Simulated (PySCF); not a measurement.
CH₁₀FNOSi₃: geometry relaxation

CH₁₀FNOSi₃, SMILES FC([SiH3])(N[SiH3])O[SiH3], computed with PBE0-D3(BJ)/def2-SVP geometry optimisation, gas phase (PySCF 2.14.0).

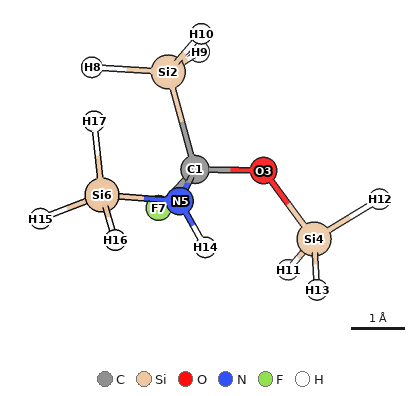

**Figure 1.** The starting structure (ball-and-stick view, seen at a tilt; atoms are numbered from 1 in the order of the input).

**Input file**
```
{"job": {"xc": "PBE0", "basis": "def2-SVP", "d3": "d3bj", "grid": 2, "kind": "geom", "shake": 0.01}, "charge": 0, "multiplicity": 1}
C     -0.251833     0.214885     0.108362
Si    -2.090995    -0.343042    -0.171540
O     -0.120088     0.216537     1.454335
Si     1.037574     0.971967     2.403125
N      0.741414    -0.458711    -0.573124
Si     0.716787    -0.909996    -2.230079
F     -0.207193     1.621794    -0.288791
H     -2.466126    -0.042949    -1.551454
H     -2.872258     0.447999     0.802263
H     -2.126360    -1.767573     0.151213
H      0.915197     2.415862     2.258529
H      0.548004     0.470229     3.697469
H      2.343744     0.545490     2.081996
H      1.634369    -0.196079    -0.184006
H      0.561623     0.191910    -3.164573
H      2.021890    -1.541146    -2.396539
H     -0.395262    -1.837376    -2.377096
```

The first line tells a small driver script what to run in PySCF; the rest is the geometry in Å.

Run on 1 CPU thread, shared host.

Command:
```bash
OMP_NUM_THREADS=1 python <driver script> task.json out
```

**The program's output**
```
step   0  E = -1141.30575494  max force = 0.037164
step   1  E = -1141.31772389  max force = 0.012614
step   2  E = -1141.31863018  max force = 0.006987
step   3  E = -1141.31938244  max force = 0.003556
step   4  E = -1141.31990058  max force = 0.007566
step   5  E = -1141.32030654  max force = 0.003740
step   6  E = -1141.32056962  max force = 0.002387
step   7  E = -1141.32088367  max force = 0.004033
step   8  E = -1141.32117466  max force = 0.005403
step   9  E = -1141.32100595  max force = 0.009263
step  10  E = -1141.32174302  max force = 0.004084
step  11  E = -1141.32184226  max force = 0.001433
step  12  E = -1141.32188713  max force = 0.000524
step  13  E = -1141.32189293  max force = 0.000507
step  14  E = -1141.32189967  max force = 0.000478
step  15  E = -1141.32190221  max force = 0.000337
optimisation converged
```

**Trajectory as extended XYZ (Å, eV, eV/Å), 13 of the 16 frames kept, from step=0 to step=15**
```
17
Properties=species:S:1:pos:R:3:forces:R:3 step=0 energy=-31056.51146
C    -0.2518    0.2149    0.1084   -1.4732   1.2084  -0.6461
Si   -2.0910   -0.3430   -0.1715    0.8438   0.5520   0.3216
O    -0.1201    0.2165    1.4543    0.2942  -0.4091   0.2347
Si    1.0376    0.9720    2.4031   -1.9111   0.0691   0.4336
N     0.7414   -0.4587   -0.5731    0.2847   0.0054   0.8422
Si    0.7168   -0.9100   -2.2301    0.1275  -0.1683   0.0751
F    -0.2072    1.6218   -0.2888   -0.0817  -0.6231   0.1874
H    -2.4661   -0.0430   -1.5514   -0.3261  -0.0081  -0.5592
H    -2.8723    0.4480    0.8023   -0.1994   0.0863   0.0280
H    -2.1264   -1.7676    0.1512   -0.2028  -0.5965   0.0189
H     0.9152    2.4159    2.2585    0.0839   0.6594   0.0781
H     0.5480    0.4702    3.6975    0.3220   0.1067   0.4887
H     2.3437    0.5455    2.0820    1.6896  -0.5394  -0.3608
H     1.6344   -0.1961   -0.1840    0.6392  -0.0721  -0.0057
H     0.5616    0.1919   -3.1646   -0.0838   0.5851  -0.5819
H     2.0219   -1.5412   -2.3965    0.5039  -0.3520  -0.2936
H    -0.3953   -1.8374   -2.3771   -0.5108  -0.5037  -0.2610
17
Properties=species:S:1:pos:R:3:forces:R:3 step=1 energy=-31056.83716
C    -0.2745    0.2670    0.1191    0.2325  -0.6006   0.2704
Si   -2.0788   -0.3132   -0.2476   -0.1386  -0.0413   0.0809
O    -0.1268    0.1929    1.4965   -0.0161   0.0025   0.0979
Si    0.9906    0.9870    2.4814   -0.3722  -0.0120  -0.0355
N     0.7522   -0.4500   -0.5394   -0.0739   0.0602   0.0120
Si    0.7308   -0.9492   -2.2134    0.0051  -0.0291  -0.1558
F    -0.2065    1.6081   -0.2139    0.0161   0.6486  -0.1811
H    -2.4680   -0.0463   -1.6648    0.0698   0.0311  -0.0067
H    -2.9470    0.4802    0.6680    0.0033  -0.0196  -0.0390
H    -2.2045   -1.7733    0.0290    0.0093   0.0223   0.0241
H     0.8635    2.4674    2.3997   -0.0293   0.0145   0.0058
H     0.7122    0.5130    3.8641   -0.0330  -0.0080  -0.0656
H     2.3626    0.5951    2.0968    0.3407  -0.0535  -0.1009
H     1.6739   -0.2251   -0.1666   -0.0116  -0.0268   0.0388
H     0.5859    0.1732   -3.1901   -0.0019   0.0190  -0.0205
H     2.0311   -1.6345   -2.4582    0.0174  -0.0033   0.0376
H    -0.4002   -1.8962   -2.4367   -0.0176  -0.0039   0.0376
17
Properties=species:S:1:pos:R:3:forces:R:3 step=2 energy=-31056.86182
C    -0.2577    0.2592    0.1249    0.0506  -0.3593   0.0689
Si   -2.0708   -0.3024   -0.2405   -0.0179   0.0500  -0.0065
O    -0.1123    0.1692    1.4996    0.0037   0.0070  -0.0633
Si    0.9770    0.9944    2.4811   -0.0357   0.0578  -0.0197
N     0.7552   -0.4651   -0.5450   -0.0865   0.1712   0.0318
Si    0.7245   -0.9607   -2.2232   -0.0065  -0.0166  -0.0690
F    -0.1808    1.6201   -0.2049    0.0390   0.1126   0.0063
H    -2.4303   -0.0202   -1.6622    0.0171   0.0040  -0.0071
H    -2.9389    0.4971    0.6664   -0.0096  -0.0002  -0.0108
H    -2.2110   -1.7607    0.0334    0.0079   0.0078   0.0182
H     0.7500    2.4658    2.4527   -0.0048  -0.0063   0.0132
H     0.7419    0.4550    3.8446    0.0031  -0.0165  -0.0016
H     2.3812    0.7046    2.0583    0.0338   0.0150  -0.0230
H     1.6801   -0.2643   -0.1665   -0.0015  -0.0263   0.0272
H     0.6022    0.1625   -3.2043    0.0034  -0.0055   0.0087
H     2.0135   -1.6725   -2.4556    0.0015   0.0027   0.0161
H    -0.4273   -1.8860   -2.4349    0.0024   0.0026   0.0106
17
Properties=species:S:1:pos:R:3:forces:R:3 step=4 energy=-31056.89639
C    -0.1683    0.1356    0.1652   -0.1044   0.3320  -0.1157
Si   -2.0271   -0.2144   -0.2214    0.1116   0.0732  -0.1067
O     0.0162   -0.0126    1.5213    0.0473  -0.2222  -0.0808
Si    0.8809    1.0666    2.4755    0.3890   0.3107  -0.0821
N     0.7712   -0.6024   -0.5643    0.0277  -0.0123  -0.0800
Si    0.7092   -1.0250   -2.2684    0.0007  -0.0182   0.1762
F     0.0118    1.5425   -0.0946   -0.1020  -0.2699   0.0589
H    -2.2896    0.1447   -1.6470   -0.0680  -0.0346   0.0065
H    -2.8365    0.6505    0.6766    0.0049   0.0250   0.0303
H    -2.3161   -1.6542    0.0236   -0.0255  -0.0209  -0.0127
H     0.0915    2.2857    2.8012   -0.0269  -0.0072   0.0073
H     1.1643    0.2880    3.7068    0.0201   0.0120   0.0680
H     2.1734    1.4759    1.8026   -0.2722  -0.1453   0.1948
H     1.7000   -0.5451   -0.1493   -0.0046  -0.0202   0.0020
H     0.7191    0.1376   -3.2084   -0.0028  -0.0057   0.0145
H     1.9267   -1.8565   -2.4880   -0.0120   0.0052  -0.0417
H    -0.5300   -1.8209   -2.5076    0.0171  -0.0017  -0.0386
17
Properties=species:S:1:pos:R:3:forces:R:3 step=5 energy=-31056.90743
C    -0.1828    0.1515    0.1575   -0.0530   0.1923  -0.0284
Si   -2.0364   -0.2280   -0.2275    0.0504   0.0417  -0.0439
O     0.0005    0.0101    1.5170    0.0604  -0.1466  -0.0374
Si    0.9027    1.0581    2.4784    0.1232   0.1636  -0.0310
N     0.7693   -0.5829   -0.5636    0.0161   0.0133  -0.0561
Si    0.7131   -1.0157   -2.2628    0.0010  -0.0065   0.0917
F    -0.0253    1.5500   -0.1091   -0.0258  -0.1495   0.0286
H    -2.3277    0.1204   -1.6501   -0.0263  -0.0202   0.0031
H    -2.8484    0.6278    0.6786    0.0054   0.0119   0.0123
H    -2.3077   -1.6717    0.0200   -0.0146  -0.0094  -0.0059
H     0.1886    2.3414    2.7239   -0.0042  -0.0103   0.0078
H     1.0747    0.3128    3.7522    0.0086   0.0028   0.0193
H     2.2443    1.3411    1.8639   -0.1286  -0.0598   0.0633
H     1.6983   -0.5046   -0.1524   -0.0100  -0.0204   0.0080
H     0.6991    0.1454   -3.2046   -0.0027  -0.0022   0.0047
H     1.9440   -1.8244   -2.4917   -0.0052   0.0019  -0.0188
H    -0.5098   -1.8350   -2.5058    0.0052  -0.0028  -0.0174
17
Properties=species:S:1:pos:R:3:forces:R:3 step=6 energy=-31056.91459
C    -0.1624    0.1340    0.1580   -0.0448   0.1228   0.0040
Si   -2.0221   -0.2164   -0.2226   -0.0001   0.0014   0.0011
O     0.0342   -0.0209    1.5148    0.0891  -0.1039  -0.0042
Si    0.8848    1.0701    2.4826   -0.0541   0.0578   0.0146
N     0.7795   -0.6012   -0.5745    0.0194   0.0057  -0.0337
Si    0.7119   -1.0230   -2.2740   -0.0013   0.0019   0.0266
F    -0.0001    1.5322   -0.0953    0.0051  -0.0520  -0.0075
H    -2.3281    0.1397   -1.6398   -0.0015  -0.0050  -0.0014
H    -2.8104    0.6490    0.6966    0.0057   0.0038   0.0024
H    -2.3195   -1.6567    0.0197   -0.0053   0.0022  -0.0021
H     0.1034    2.3126    2.7337    0.0054  -0.0027  -0.0027
H     1.0906    0.3320    3.7572   -0.0078   0.0008  -0.0028
H     2.2070    1.4118    1.8797    0.0073  -0.0143  -0.0030
H     1.7091   -0.5446   -0.1616   -0.0118  -0.0178   0.0147
H     0.7045    0.1472   -3.2042   -0.0036   0.0013  -0.0023
H     1.9329   -1.8409   -2.5217    0.0004   0.0010  -0.0019
H    -0.5186   -1.8285   -2.5247   -0.0022  -0.0030  -0.0020
17
Properties=species:S:1:pos:R:3:forces:R:3 step=8 energy=-31056.93106
C    -0.0321    0.0773    0.1409   -0.0824  -0.0880   0.0177
Si   -1.9237   -0.1585   -0.1667   -0.0745  -0.0565   0.0522
O     0.2410   -0.1369    1.4785    0.1311   0.1393   0.0461
Si    0.7597    1.1033    2.5171   -0.2327  -0.2779   0.0660
N     0.8446   -0.6673   -0.6540   -0.0006  -0.0309   0.0412
Si    0.6857   -1.0512   -2.3512   -0.0082   0.0081  -0.1037
F     0.1604    1.4761   -0.0742    0.0679   0.1294  -0.0293
H    -2.2948    0.2290   -1.5595    0.0335   0.0258  -0.0049
H    -2.5965    0.7472    0.8067   -0.0081  -0.0141  -0.0122
H    -2.3145   -1.5771    0.0769    0.0207   0.0125   0.0087
H    -0.3166    2.1053    2.7510    0.0111   0.0351  -0.0400
H     1.0535    0.3859    3.7891   -0.0286  -0.0049  -0.0292
H     1.9972    1.7447    2.0255    0.1726   0.1220  -0.0662
H     1.7768   -0.7140   -0.2481   -0.0002  -0.0003   0.0167
H     0.6947    0.1422   -3.2511   -0.0043   0.0042  -0.0069
H     1.8516   -1.9190   -2.6791    0.0105  -0.0018   0.0227
H    -0.5907   -1.7907   -2.5781   -0.0076  -0.0018   0.0211
17
Properties=species:S:1:pos:R:3:forces:R:3 step=9 energy=-31056.92647
C     0.1403    0.0860    0.0875   -0.0594  -0.1189   0.0847
Si   -1.7786   -0.0892   -0.0742   -0.0904  -0.0482   0.0191
O     0.5292   -0.1515    1.3950   -0.0557   0.3088   0.0576
Si    0.5914    1.0870    2.5624   -0.0834  -0.4763   0.0555
N     0.9348   -0.6796   -0.7668   -0.0323  -0.0674   0.0685
Si    0.6359   -1.0801   -2.4382   -0.0082   0.0067  -0.1342
F     0.3461    1.4805   -0.1360    0.0864   0.1254  -0.0064
H    -2.2564    0.2924   -1.4358    0.0487   0.0363  -0.0016
H    -2.3286    0.8556    0.9401   -0.0484  -0.0512  -0.0452
H    -2.2062   -1.4859    0.2272    0.0377   0.0028   0.0104
H    -0.7172    1.7918    2.6637    0.0452   0.0618  -0.0443
H     0.8490    0.3350    3.8226   -0.0111   0.0245  -0.0173
H     1.7064    2.0256    2.3259    0.1291   0.1728  -0.0738
H     1.8716   -0.8055   -0.3912    0.0323   0.0226  -0.0226
H     0.6077    0.1037   -3.3503   -0.0019   0.0028  -0.0015
H     1.7468   -1.9857   -2.8452    0.0131  -0.0022   0.0271
H    -0.6756   -1.7839   -2.5628   -0.0016  -0.0005   0.0240
17
Properties=species:S:1:pos:R:3:forces:R:3 step=10 energy=-31056.94652
C     0.0558    0.0858    0.1132   -0.0030  -0.1139   0.0568
Si   -1.8521   -0.1304   -0.1220   -0.0184  -0.0311   0.0265
O     0.3928   -0.1474    1.4349    0.0077   0.1449   0.0308
Si    0.6832    1.0945    2.5545   -0.0767  -0.2100  -0.0446
N     0.8882   -0.6717   -0.7164   -0.0482  -0.0403   0.0407
Si    0.6502   -1.0620   -2.4023   -0.0014  -0.0009  -0.0799
F     0.2643    1.4800   -0.1022    0.0472   0.1149  -0.0128
H    -2.2705    0.2617   -1.5000    0.0249   0.0240  -0.0013
H    -2.4806    0.7802    0.8752   -0.0161  -0.0051   0.0026
H    -2.2470   -1.5442    0.1395    0.0240   0.0034   0.0059
H    -0.4874    2.0075    2.6680   -0.0027   0.0299  -0.0162
H     0.8784    0.3609    3.8348   -0.0081  -0.0004  -0.0128
H     1.9188    1.8493    2.2260    0.0589   0.0696  -0.0164
H     1.8249   -0.7606   -0.3288    0.0058   0.0153  -0.0056
H     0.6310    0.1264   -3.3090   -0.0016   0.0004   0.0002
H     1.7909   -1.9458   -2.7738    0.0059  -0.0004   0.0148
H    -0.6444   -1.7877   -2.5677    0.0017  -0.0003   0.0113
17
Properties=species:S:1:pos:R:3:forces:R:3 step=11 energy=-31056.94922
C     0.0619    0.0900    0.1119   -0.0017  -0.0579   0.0242
Si   -1.8458   -0.1276   -0.1173   -0.0093  -0.0072   0.0086
O     0.4017   -0.1435    1.4317    0.0142   0.0602   0.0137
Si    0.6786    1.0905    2.5576   -0.0208  -0.0737  -0.0290
N     0.8872   -0.6715   -0.7211   -0.0477  -0.0208   0.0377
Si    0.6431   -1.0646   -2.4070    0.0036  -0.0001  -0.0350
F     0.2773    1.4855   -0.1031    0.0249   0.0507  -0.0165
H    -2.2605    0.2719   -1.4944    0.0082   0.0122  -0.0003
H    -2.4812    0.7747    0.8833   -0.0057  -0.0060   0.0010
H    -2.2296   -1.5450    0.1391    0.0118  -0.0002   0.0001
H    -0.4904    2.0086    2.6553   -0.0019   0.0111  -0.0040
H     0.8568    0.3536    3.8379   -0.0042  -0.0017  -0.0056
H     1.9184    1.8525    2.2451    0.0143   0.0223   0.0037
H     1.8260   -0.7594   -0.3383    0.0112   0.0108  -0.0099
H     0.6189    0.1213   -3.3165   -0.0008   0.0008   0.0010
H     1.7851   -1.9477   -2.7766    0.0023   0.0003   0.0066
H    -0.6508   -1.7932   -2.5638    0.0013  -0.0007   0.0038
17
Properties=species:S:1:pos:R:3:forces:R:3 step=12 energy=-31056.95044
C     0.0747    0.0964    0.1073    0.0078   0.0067   0.0000
Si   -1.8341   -0.1213   -0.1097    0.0055   0.0076  -0.0077
O     0.4247   -0.1359    1.4239    0.0067   0.0056  -0.0144
Si    0.6697    1.0874    2.5638    0.0144   0.0255   0.0021
N     0.8881   -0.6722   -0.7303   -0.0259  -0.0270   0.0165
Si    0.6318   -1.0708   -2.4143    0.0069   0.0042   0.0044
F     0.2988    1.4915   -0.1138   -0.0027  -0.0096   0.0036
H    -2.2511    0.2862   -1.4839   -0.0031   0.0002   0.0015
H    -2.4725    0.7716    0.8972    0.0005  -0.0017   0.0040
H    -2.2058   -1.5423    0.1421   -0.0012  -0.0026  -0.0050
H    -0.5048    2.0013    2.6414   -0.0021  -0.0035   0.0004
H     0.8233    0.3399    3.8404    0.0016   0.0011   0.0058
H     1.9107    1.8660    2.2870   -0.0155  -0.0138   0.0041
H     1.8312   -0.7580   -0.3572    0.0073   0.0079  -0.0113
H     0.5971    0.1122   -3.3271   -0.0002  -0.0003   0.0002
H     1.7753   -1.9512   -2.7854   -0.0008   0.0001  -0.0017
H    -0.6605   -1.8047   -2.5577    0.0007  -0.0005  -0.0025
17
Properties=species:S:1:pos:R:3:forces:R:3 step=14 energy=-31056.95079
C     0.0837    0.0936    0.1074   -0.0023   0.0237   0.0002
Si   -1.8264   -0.1166   -0.1056   -0.0009  -0.0017   0.0008
O     0.4404   -0.1318    1.4230    0.0021  -0.0129  -0.0023
Si    0.6629    1.0940    2.5647   -0.0040   0.0088   0.0064
N     0.8871   -0.6849   -0.7300    0.0066  -0.0246   0.0048
Si    0.6266   -1.0787   -2.4148   -0.0006   0.0084  -0.0019
F     0.3139    1.4864   -0.1224   -0.0037  -0.0069  -0.0049
H    -2.2457    0.3011   -1.4759   -0.0001   0.0004   0.0001
H    -2.4613    0.7698    0.9095    0.0009  -0.0011   0.0000
H    -2.2008   -1.5389    0.1361   -0.0027   0.0006  -0.0021
H    -0.5236    1.9934    2.6314    0.0015  -0.0009   0.0009
H     0.8150    0.3505    3.8443    0.0000   0.0009  -0.0018
H     1.8961    1.8857    2.2978    0.0029   0.0004  -0.0021
H     1.8351   -0.7651   -0.3676    0.0005   0.0064   0.0012
H     0.5884    0.1076   -3.3234    0.0006  -0.0009  -0.0006
H     1.7703   -1.9562   -2.7915   -0.0002  -0.0009   0.0000
H    -0.6650   -1.8137   -2.5591   -0.0006   0.0003   0.0014
17
Properties=species:S:1:pos:R:3:forces:R:3 step=15 energy=-31056.95085
C     0.0833    0.0906    0.1089   -0.0056   0.0140  -0.0018
Si   -1.8271   -0.1172   -0.1055   -0.0027  -0.0049   0.0032
O     0.4399   -0.1309    1.4250    0.0010  -0.0089   0.0025
Si    0.6634    1.0989    2.5627   -0.0071  -0.0025   0.0026
N     0.8853   -0.6922   -0.7262    0.0123  -0.0173   0.0027
Si    0.6268   -1.0808   -2.4126   -0.0024   0.0071  -0.0050
F     0.3154    1.4820   -0.1258   -0.0012   0.0009  -0.0053
H    -2.2449    0.3040   -1.4752    0.0009   0.0013   0.0000
H    -2.4614    0.7674    0.9114    0.0004   0.0000  -0.0006
H    -2.2042   -1.5396    0.1318   -0.0012   0.0013  -0.0001
H    -0.5233    1.9982    2.6275    0.0015   0.0010   0.0000
H     0.8166    0.3601    3.8449   -0.0007   0.0000  -0.0027
H     1.8964    1.8887    2.2917    0.0066   0.0055  -0.0024
H     1.8345   -0.7687   -0.3659   -0.0017   0.0040   0.0044
H     0.5909    0.1080   -3.3180    0.0009  -0.0009  -0.0005
H     1.7702   -1.9583   -2.7904   -0.0002  -0.0011   0.0007
H    -0.6652   -1.8142   -2.5607   -0.0008   0.0006   0.0024
```

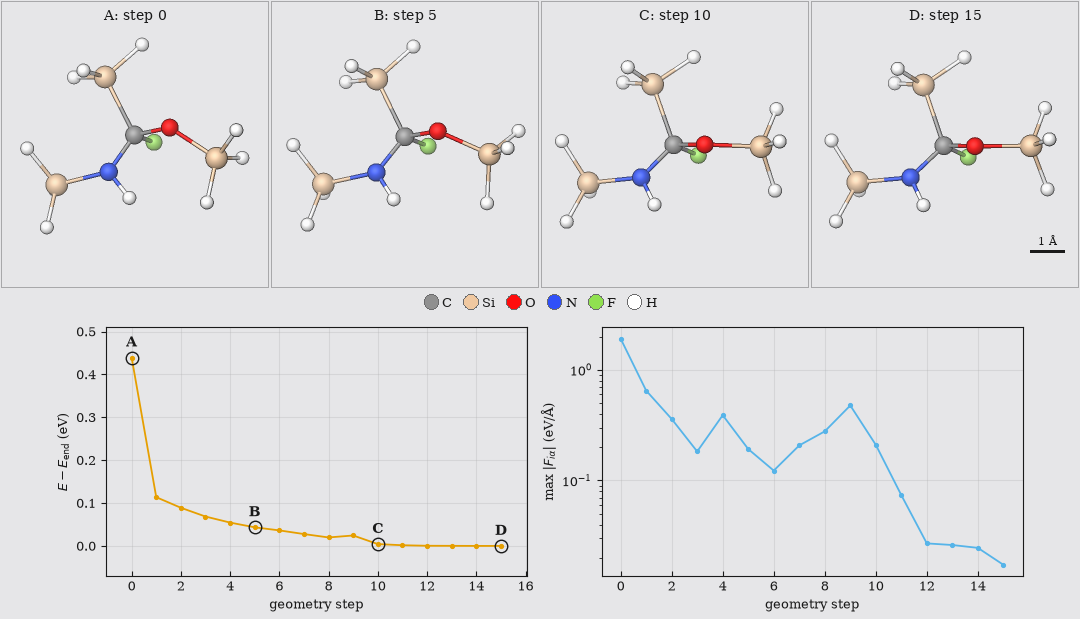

**Figure 2.** Frames of the relaxation (ball-and-stick view, seen at a tilt) above the curves, on which the letters mark them (steps are counted from 0).

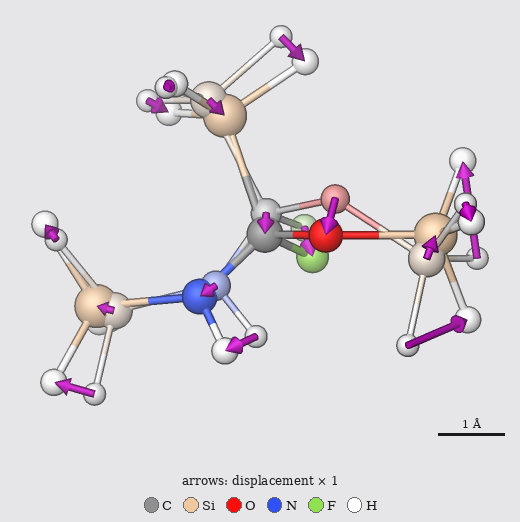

**Figure 3.** Start (faint) and end (solid) with the displacements as pink arrows, at true length (ball-and-stick view, seen at a tilt). The two geometries are laid on each other by the best rigid fit. Over 15 geometry steps the energy falls by 0.439 eV. Largest force component: 1.9 eV/Å at the start, 0.017 eV/Å at the end. The largest move after the best rigid fit is that of H11, 1.53 Å. Largest moves by element: H 1.53 Å, O 0.68 Å, F 0.55 Å, Si 0.40 Å, C 0.36 Å, N 0.31 Å. Among the contacts that change: Si4–H13 1.411 → 1.489 Å, Si6–H15 1.453 → 1.495 Å, C1–F7 1.463 → 1.430 Å, N5–Si6 1.717 → 1.750 Å. Among the angles that change: O3–Si4–H12 96.6° → 103.4°, Si2–C1–O3 103.7° → 110.1°, O3–C1–N5 115.0° → 109.3°. (Atoms are counted from 1 in the order of the input.)

**Summary**

- outcome: converged
- total energy: −1141.321902 hartree
- dipole moment: 0.67 D
- point group: C1
- wall time: 7.2 min
- peak memory: 0.81 GiB

Hardware: one thread of Arm Neoverse N1. The machine was shared with other jobs.
